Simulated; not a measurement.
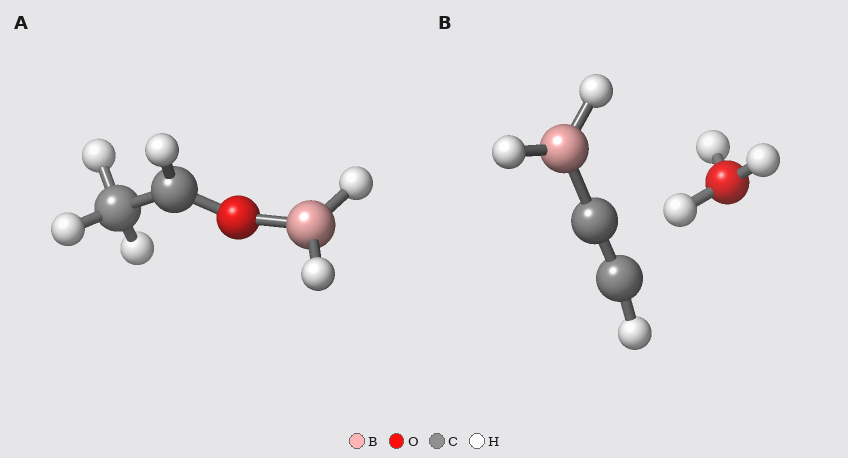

2 stationary structures of one formula. The species has charge +1 and is a spin singlet. Geometries: PBE0-D4/def2-TZVP. Electronic energies: ωB97M-V/def2-TZVPP, without zero-point energy. No frequency run is at hand to confirm each as a minimum. Each is one conformer, not always the lowest.

> Which is lowest in energy, and by how much?

A is lowest; B lies 2.206 eV above it.

Of two timed runs behind this (wB97M-V/def2-TZVPP; inputs of 10 atoms), the shorter took 9 s of wall time and the longer 10 s, on 2 threads of Arm Neoverse V2. The hosts were shared, and the program was a development build.
